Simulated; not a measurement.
**Geometry relaxation, with input and output: La2Y4O9 (part 1 of 2)**

The run: geometry relaxation of La2Y4O9 (15 atoms in the cell). Method and program: DFT PBEsol, scalar-relativistic, plane waves, PAW, no spin polarisation.

The structure was built on a prototype by a generator; it need not be a known phase.

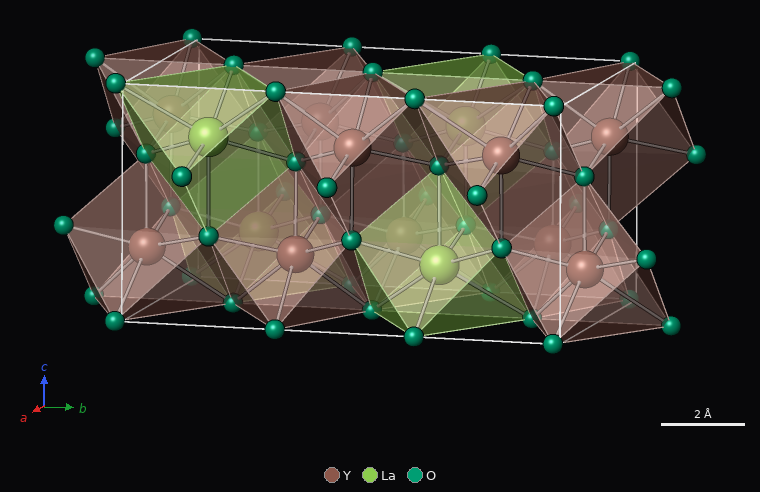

*The input geometry (polyhedral view of the cell 2 times as large as that of the calculation, set on its symmetry axes, seen slightly off an axis; polyhedra are completed across the faces of the cell).*

**Summary**

- outcome: converged
- space group (tolerance 0.01 Å): C2/m (12)
- electrons treated: 120
- free energy: −32580.5804 eV
- Fermi energy: 9.825 eV
- gap on the k-point mesh: 4.02 eV
- pressure: 0.00 GPa
- final volume: 212.31 Å³
- largest force (length of the vector) at the end: 0.001 eV/Å
- final cell: a = 5.868 Å, b = 6.443 Å, c = 6.443 Å, α = 119.35°, β = 90.37°, γ = 90.37°
- hardware: 4 threads of Intel Xeon @ 2.70GHz, 189 GiB of memory available, shared host
- wall time: 40 s (CPU time 2.5 min)
- peak memory: 0.94 GiB

**Input file**
```yaml
crystal:
  lattice:
    - [0.0324614553, -0.0187416299, 5.8683880333]
    - [-0.0357082433, 6.4433704654, -0.0207686923]
    - [-5.5979766307, -3.1907609869, -0.0207686922]
  atoms:
    - { symbol: "Y", position: [0.7484736804, 0.3429578898, 0.3372901581] }
    - { symbol: "Y", position: [0.7484736804, 1.0039568247, 0.6762912231] }
    - { symbol: La, position: [0.760050481, 0.6646980839, 0.9980314173] }
    - { symbol: "Y", position: [0.2515263196, 0.6627098419, 0.6570421102] }
    - { symbol: "Y", position: [0.2515263196, 0.3237087769, -0.0039568247] }
    - { symbol: La, position: [0.239949519, 0.0019685827, 0.3353019161] }
    - { symbol: O, position: [0.358659181, 0.3421013171, 0.332751215] }
    - { symbol: O, position: [0.358659181, 0.9994178816, 0.6754346504] }
    - { symbol: O, position: [0.3411421718, 0.6562260607, 0.989559394] }
    - { symbol: O, position: [0.641340819, 0.667248785, 0.6578986829] }
    - { symbol: O, position: [0.641340819, 0.3245653496, 0.0005821184] }
    - { symbol: O, position: [0.6588578282, 0.010440606, 0.3437739393] }
    - { symbol: O, position: [0.0, 0.3333333333, 0.6666666667] }
    - { symbol: O, position: [0.0, 0.0159687295, -0.0159687295] }
    - { symbol: O, position: [0.0, 0.6506979372, 0.3493020628] }
basis:
  ecutwfc: 420
kpoints:
  mp_grid: { grid: [4, 4, 4] }
hamiltonian:
  xc: pbesol
scf:
  occupations: { method: fixed }
output:
  forces: true
  stress: true
  eigenvalues: true
  write_density: true
  write_potential: true
  elf: true
  volumetric_format: npy
relax:
  adjacent_minimum: "off"
  f_tol: 0.0015
  max_steps: 50
  cell: { stress_tol: 0.02 }
```

Launched with:
```bash
dft run input.yaml --threads 4 --pin off --max-ram 10240MiB --backend cpu --events-out ev --progress --plain --runs-dir out
```

**The program's output**
```
Engine: dft, x86_64-unknown-linux-gnu
Pseudopotentials: kind: paw
Pseudopotential: Y, paw, valence charge 11, recommended cutoff 420 eV (normal), Y.paw
Pseudopotential: La, paw, valence charge 11, recommended cutoff 420 eV (normal), La.paw
Pseudopotential: O, paw, valence charge 6, recommended cutoff 420 eV (normal), O.paw
Functional definition: PBEsol
  exchange = pbesol_x
  correlation = pbesol_c
Crystal: 15 atoms, lattice volume = 212.332 Å³
Basis set: ecut = 420 eV, 4159 PW (Γ), exchange–correlation on 80×90×90 points (8 copies of the dense FFT grid, shifted against one another)
Bands: 75, of which v1, the nominal top of the filled ones, is band 60 counted from 1 (59 counted from 0)
Symmetry: 4 space group operations
Space group: C2/m (ITA 12), of the structure as read, at distance tolerance 6.0e-5 Å
k-points: 24 of 64
Non-local potential: Y, projectors of the file, l = 0: 3, l = 1: 2, l = 2: 2, l = 3: 1
Non-local potential: La, projectors of the file, l = 0: 3, l = 1: 2, l = 2: 2, l = 3: 3
Non-local potential: O, projectors of the file, l = 0: 2, l = 1: 2, l = 2: 1
PAW form: soft (Blöchl's): semilocal exchange-correlation on the pseudo side does not see the compensation charge
PAW frozen core: Y, regenerated for the run's functional, and the local potential with it (the file was generated under x = pbe(κ = 0.804, μ = 0.2195149727645171), c = pbe(β = 0.06672455060314922))
PAW frozen core: La, regenerated for the run's functional, and the local potential with it (the file was generated under x = pbe(κ = 0.804, μ = 0.2195149727645171), c = pbe(β = 0.06672455060314922))
PAW frozen core: O, regenerated for the run's functional, and the local potential with it (the file was generated under x = pbe(κ = 0.804, μ = 0.2195149727645171), c = pbe(β = 0.06672455060314922))
PAW one-centre angular grid: Y, 590 points (default); XC on 64 Gauss nodes
PAW one-centre angular grid: La, 590 points (default); XC on 64 Gauss nodes
PAW one-centre angular grid: O, 110 points (default); XC on 64 Gauss nodes
Initial density: superposition of atomic densities (neutral atoms: chi_scale 0, normalization atom), corrected by the library's trained network
Initial wavefunctions: pseudopotential atomic-orbital guess
Functional: x = pbesol(κ = 0.804, μ = 0.12345679012345678), c = pbesol(β = 0.046)
SCF iter   1: F=—  HF=-32580.681207 eV  |F-HF|=—  |Δ(HF+E_count)|=         —  Δρ=1.57e-2  dr2=4.54e-1  ethr=1.77e-3  ⟨swp⟩=4.1  Hψ=5726  notcnv=0  defer=284
preconditioner: auto → Resta (q_TF=auto, 2.481 Å⁻¹)  ε∞=4.3  [insulator: Δε(μ)=3.843 eV  Ē_g=14.475 eV  n_scr=62 (ndim 8)  ℏωp=26.5 eV  f_vac=0.017  ε∞_Penn≈4.3]
SCF iter   2: F=—  HF=-32580.587893 eV  |F-HF|=—  |Δ(HF+E_count)|=   9.33e-2  Δρ=4.91e-3  dr2=3.52e-2  ethr=3.79e-4  ⟨swp⟩=2.1  Hψ=3136  notcnv=0  defer=304
SCF iter   3: F=—  HF=-32580.580508 eV  |F-HF|=—  |Δ(HF+E_count)|=   7.39e-3  Δρ=1.31e-3  dr2=3.00e-3  ethr=2.93e-5  ⟨swp⟩=2.2  Hψ=2854  notcnv=0  defer=305
SCF iter   4: F=—  HF=-32580.580995 eV  |F-HF|=—  |Δ(HF+E_count)|=   4.88e-4  Δρ=7.76e-4  dr2=1.13e-3  ethr=2.50e-6  ⟨swp⟩=2.2  Hψ=2850  notcnv=0  defer=310
SCF iter   5: F=—  HF=-32580.580824 eV  |F-HF|=—  |Δ(HF+E_count)|=   1.71e-4  Δρ=1.49e-4  dr2=4.89e-5  ethr=9.40e-7  ⟨swp⟩=2.0  Hψ=2353  notcnv=0  defer=309
SCF iter   6: F=—  HF=-32580.580487 eV  |F-HF|=—  |Δ(HF+E_count)|=   3.37e-4  Δρ=5.86e-5  dr2=7.44e-6  ethr=4.08e-8  ⟨swp⟩=2.0  Hψ=2771  notcnv=0  defer=308
SCF iter   7: F=—  HF=-32580.580490 eV  |F-HF|=—  |Δ(HF+E_count)|=   2.69e-6  Δρ=4.54e-5  dr2=4.02e-6  ethr=6.20e-9  ⟨swp⟩=2.0  Hψ=2621  notcnv=0  defer=306
SCF iter   8: F=—  HF=-32580.580489 eV  |F-HF|=—  |Δ(HF+E_count)|=   1.92e-7  Δρ=8.29e-6  dr2=1.71e-7  ethr=3.35e-9  ⟨swp⟩=2.0  Hψ=2569  notcnv=0  defer=305
SCF iter   9: F=-32580.580490 eV  HF=-32580.580490 eV  |F-HF|=3.37e-9  |Δ(HF+E_count)|=   1.52e-7  Δρ=2.47e-6  dr2=1.40e-8  ethr=8.33e-11  ⟨swp⟩=17.6  Hψ=15314  notcnv=0
SCF 1 converged in 9 iterations: F = -32580.580490 eV  dr2 = 1.40e-8
  greatest PAW one-centre occupation: 0.993 electrons in one spin orbital (limit 2), on the Y atom at site 4 (counted from 0), in its partial waves of l = 0
relax step   1: F+E_penalty+E_count = -32580.58048965 eV  Δ(F+E_penalty+E_count) = +0.000e0 eV  max|allowed force component| = 2.277e-3 eV/Å  Δτ_max = 0.0000 Å  P = -0.011 GPa  Ω = 212.332 Å³  (9 SCF iters, dr2 threshold 1.00e-7 eV, accepted)
Crystal: 15 atoms, lattice volume = 212.287 Å³
Initial density: handed on by an earlier stage of this run
Initial wavefunctions: those handed on with the density
iter 1 solved again at ethr=5.00e-9 eV; its pass at ethr=3.10e-3 eV (dr2=6.00e-6 eV) is discarded
SCF iter   1: F=—  HF=-32580.580780 eV  |F-HF|=—  |Δ(HF+E_count)|=         —  Δρ=7.15e-5  dr2=5.82e-6  ethr=5.00e-9  ⟨swp⟩=2.9  Hψ=6740  notcnv=0  defer=228
preconditioner: auto → Resta (q_TF=auto, 2.481 Å⁻¹)  ε∞=4.3  [insulator: Δε(μ)=4.019 eV  Ē_g=14.561 eV  n_scr=62 (ndim 8)  ℏωp=26.5 eV  f_vac=0.014  ε∞_Penn≈4.3]
SCF iter   2: F=—  HF=-32580.580638 eV  |F-HF|=—  |Δ(HF+E_count)|=   1.41e-4  Δρ=3.49e-5  dr2=1.32e-6  ethr=4.85e-9  ⟨swp⟩=2.0  Hψ=2861  notcnv=0  defer=228
SCF iter   3: F=—  HF=-32580.580638 eV  |F-HF|=—  |Δ(HF+E_count)|=   3.10e-8  Δρ=1.64e-5  dr2=4.88e-7  ethr=1.10e-9  ⟨swp⟩=2.0  Hψ=2590  notcnv=0  defer=228
SCF iter   4: F=—  HF=-32580.580638 eV  |F-HF|=—  |Δ(HF+E_count)|=   7.00e-8  Δρ=4.04e-6  dr2=2.90e-8  ethr=4.07e-10  ⟨swp⟩=2.0  Hψ=2443  notcnv=0  defer=228
SCF iter   5: F=—  HF=-32580.580638 eV  |F-HF|=—  |Δ(HF+E_count)|=   7.47e-9  Δρ=1.50e-6  dr2=4.04e-9  ethr=2.42e-11  ⟨swp⟩=2.0  Hψ=2896  notcnv=0  defer=228
SCF iter   6: F=-32580.580638 eV  HF=-32580.580638 eV  |F-HF|=3.86e-10  |Δ(HF+E_count)|=  1.06e-10  Δρ=7.16e-7  dr2=8.61e-10  ethr=1.24e-12  ⟨swp⟩=13.4  Hψ=13360  notcnv=0
SCF 2 converged in 6 iterations: F = -32580.580638 eV  dr2 = 8.61e-10
relax step   2: F+E_penalty+E_count = -32580.58063818 eV  Δ(F+E_penalty+E_count) = -1.485e-4 eV  max|allowed force component| = 3.232e-3 eV/Å  Δτ_max = 0.0009 Å  P = +0.015 GPa  Ω = 212.287 Å³  energy of the carried Pulay correction = +1.493e-4 eV  (6 SCF iters, dr2 threshold 1.49e-9 eV, rejected (line search))
Crystal: 15 atoms, lattice volume = 212.312 Å³
iter 1 solved again at ethr=2.47e-9 eV; its pass at ethr=3.10e-3 eV (dr2=2.96e-6 eV) is discarded
SCF iter   1: F=—  HF=-32580.580702 eV  |F-HF|=—  |Δ(HF+E_count)|=         —  Δρ=4.99e-5  dr2=2.93e-6  ethr=2.47e-9  ⟨swp⟩=2.0  Hψ=6527  notcnv=0  defer=228
SCF iter   2: F=—  HF=-32580.580561 eV  |F-HF|=—  |Δ(HF+E_count)|=   1.41e-4  Δρ=2.44e-5  dr2=6.78e-7  ethr=2.44e-9  ⟨swp⟩=2.0  Hψ=2868  notcnv=0  defer=228
SCF iter   3: F=—  HF=-32580.580561 eV  |F-HF|=—  |Δ(HF+E_count)|=   4.14e-8  Δρ=1.01e-5  dr2=1.88e-7  ethr=5.65e-10  ⟨swp⟩=2.0  Hψ=2694  notcnv=0  defer=228
SCF iter   4: F=—  HF=-32580.580561 eV  |F-HF|=—  |Δ(HF+E_count)|=   2.92e-8  Δρ=2.71e-6  dr2=1.33e-8  ethr=1.57e-10  ⟨swp⟩=2.0  Hψ=2690  notcnv=0  defer=228
SCF iter   5: F=—  HF=-32580.580561 eV  |F-HF|=—  |Δ(HF+E_count)|=   1.68e-9  Δρ=1.05e-6  dr2=2.26e-9  ethr=1.11e-11  ⟨swp⟩=2.0  Hψ=2879  notcnv=0  defer=228
SCF iter   6: F=—  HF=-32580.580561 eV  |F-HF|=—  |Δ(HF+E_count)|=  1.09e-11  Δρ=5.03e-7  dr2=4.10e-10  ethr=1.88e-12  ⟨swp⟩=2.0  Hψ=2488  notcnv=0  defer=228
SCF iter   7: F=—  HF=-32580.580561 eV  |F-HF|=—  |Δ(HF+E_count)|=  7.28e-12  Δρ=1.49e-7  dr2=3.39e-11  ethr=1.00e-12  ⟨swp⟩=2.2  Hψ=2035  notcnv=0  defer=228
SCF iter   8: F=-32580.580561 eV  HF=-32580.580561 eV  |F-HF|=3.64e-12  |Δ(HF+E_count)|=  2.91e-11  Δρ=6.38e-8  dr2=7.93e-12  ethr=1.00e-12  ⟨swp⟩=11.1  Hψ=11316  notcnv=0
SCF 3 converged in 8 iterations: F = -32580.580561 eV  dr2 = 7.93e-12
relax step   3: F+E_penalty+E_count = -32580.58056116 eV  Δ(F+E_penalty+E_count) = -7.151e-5 eV  max|allowed force component| = 1.252e-3 eV/Å  Δτ_max = 0.0003 Å  P = +0.001 GPa  Ω = 212.312 Å³  energy of the carried Pulay correction = +6.433e-5 eV  (8 SCF iters, accepted)
Initial wavefunctions: pseudopotential atomic-orbital guess (no wavefunctions were taken with the density)
iter 1 solved again at ethr=8.79e-8 eV; its pass at ethr=3.10e-3 eV (dr2=1.05e-4 eV) is discarded
SCF iter   1: F=—  HF=-32580.580776 eV  |F-HF|=—  |Δ(HF+E_count)|=         —  Δρ=4.31e-6  dr2=1.28e-8  ethr=8.79e-8  ⟨swp⟩=3.0  Hψ=10491  notcnv=0  defer=312
eigensolver tolerance schedule: the retry pair's looser diagonalisation over-reported the residual by 8222.55 of it (diagonalisation noise at 0.30 of the residual, at the tolerance the schedule requests for it); recorded, not acted on — ethr = c·dr2/N_el stays at c = 1.0e-1
preconditioner: auto → Resta (q_TF=auto, 2.481 Å⁻¹)  ε∞=4.3  [insulator: Δε(μ)=4.019 eV  Ē_g=14.566 eV  n_scr=62 (ndim 8)  ℏωp=26.5 eV  f_vac=0.014  ε∞_Penn≈4.3]
SCF iter   2: F=—  HF=-32580.580410 eV  |F-HF|=—  |Δ(HF+E_count)|=   3.65e-4  Δρ=2.77e-6  dr2=8.54e-9  ethr=1.07e-11  ⟨swp⟩=3.0  Hψ=4445  notcnv=0  defer=303
SCF iter   3: F=—  HF=-32580.580410 eV  |F-HF|=—  |Δ(HF+E_count)|=  2.47e-10  Δρ=1.57e-6  dr2=1.52e-9  ethr=7.12e-12  ⟨swp⟩=2.0  Hψ=2206  notcnv=0  defer=303
SCF iter   4: F=—  HF=-32580.580410 eV  |F-HF|=—  |Δ(HF+E_count)|=   1.17e-9  Δρ=6.99e-7  dr2=2.96e-10  ethr=1.27e-12  ⟨swp⟩=2.3  Hψ=2425  notcnv=0  defer=303
SCF iter   5: F=—  HF=-32580.580410 eV  |F-HF|=—  |Δ(HF+E_count)|=  3.60e-10  Δρ=2.31e-7  dr2=6.95e-11  ethr=1.00e-12  ⟨swp⟩=1.5  Hψ=1618  notcnv=0  defer=303
SCF iter   6: F=-32580.580410 eV  HF=-32580.580410 eV  |F-HF|=2.18e-11  |Δ(HF+E_count)|=  7.28e-12  Δρ=1.01e-7  dr2=1.03e-11  ethr=1.00e-12  ⟨swp⟩=15.0  Hψ=11877  notcnv=0
SCF 4 converged in 6 iterations: F = -32580.580410 eV  dr2 = 1.03e-11
relax step   4: F+E_penalty+E_count = -32580.58041031 eV  Δ(F+E_penalty+E_count) = +1.509e-4 eV  max|allowed force component| = 1.253e-3 eV/Å  Δτ_max = 0.0000 Å  P = +0.000 GPa  Ω = 212.312 Å³  stress off target by 1.10e-2 GPa  SCF on the basis re-selected at this cell (its energy is not comparable with the rows above)  (6 SCF iters)
```

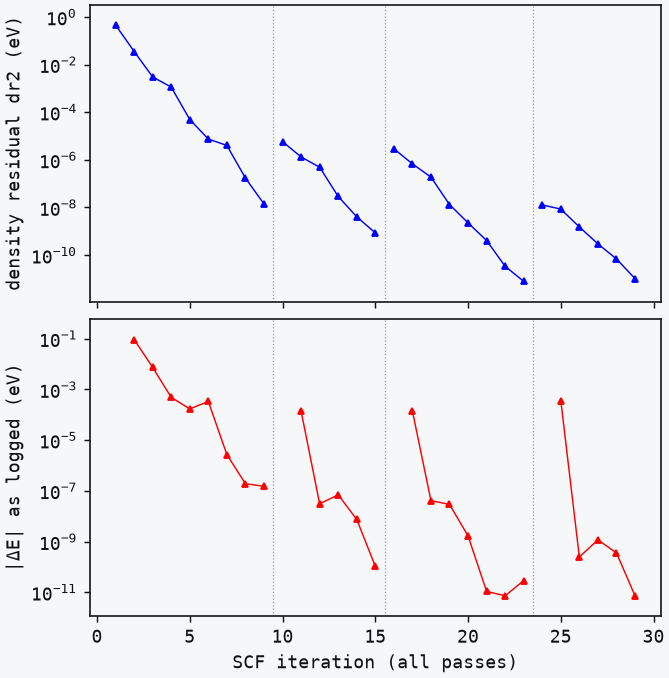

*Convergence of the self-consistent field: density residual dr2 and size of the energy change against the SCF iteration. The dotted lines part the SCF passes of the relaxation: geometry steps, rejected trials and re-solves on a re-selected basis.*

The passes take 9, 6, 8 and 6 iterations.

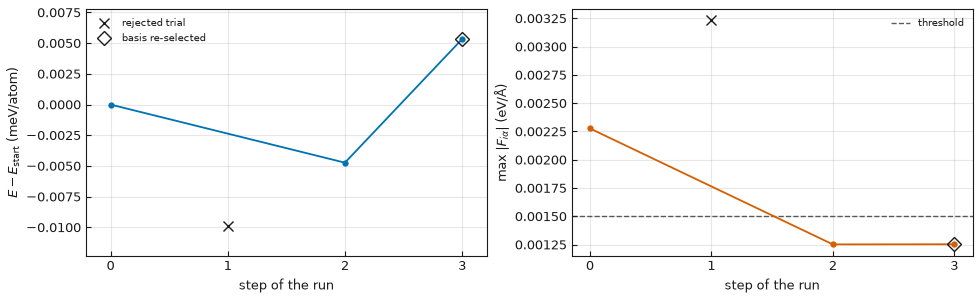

*Progress of the relaxation, step by step (the first geometry is step 0 here and step 1 in the log).*

Over 2 geometry steps the energy falls by next to nothing (0.0 meV per atom). The largest force component goes from 0.0023 to 0.0013 eV/Å. The pressure goes from −0.01 to 0.00 GPa. The line search rejected the trial step at point 1 (counted from 0) and went back. The atoms keep their places (all moves are under 0.005 Å). The lattice vectors keep their values. The space group stays C2/m (No. 12). A last SCF at the same geometry on a re-selected plane-wave basis shifts the energy by +0.0 meV per atom. (Atoms are counted from 1 in the order of the input.)

```
basis re-selected at this cell: Δ(F+E_penalty+E_count) = +1.509e-4 eV, ΔP = -0.001 GPa vs the last step (what re-selecting the basis moved, of the pressure what is left beyond the Pulay correction that the steps carried, after the strain that the cell walked since its last selection, with what the two solves' SCF thresholds leave and, on support functions, any second-order correction that the steps lacked; it is no measure of the basis error at this ecutwfc). This SCF's stress stands 1.10e-2 GPa from its target on what of the cell is left free (relax.cell.stress_tol is 2.00e-2 GPa) and its largest allowed force component is 1.25e-3 eV/Å (relax.f_tol is 1.50e-3 eV/Å): within both
SCF converged after 6 iterations
Free energy (F): -32580.580410 eV
Harris-Foulkes:  -32580.580410 eV  (|F-HF|=2.18e-11)
Internal energy: -32580.580410 eV  (E = F + TS)
E sigma→0 (E₀):  -32580.580410 eV
Fermi energy:    9.825196 eV
--- Per-component energies (eV) ---
  E_band       = -253.683359
  E_kinetic    = 3195.070485
  E_local      = -5316.586517  (includes V_loc(G=0)·N_el)
  E_nonlocal   = 835.134251
  E_hartree    = 1825.740381
  E_xc         = -1633.913140
  E_vxc        = -1948.030236  (∫ρ·V_xc dr)
  E_paw        = -23123.143478  (= ΣΔE_a)
  E_vpaw       = -670.774035  (= ΣTr[D̂ρ^β])
  E_aug_tail   = 0.021897  (compensation charges beyond the density's cutoff)
  E_ewald      = -8364.155991
  E_core_change = 1.251701  (= ΣΔE_core)
  E_smearing   = -0.000000  (= −TS)
  E_closure    = -0.000000  (closes the sum)
  Σ components = -32580.580410   (vs F -32580.580410, Δ=0.00e0)
```
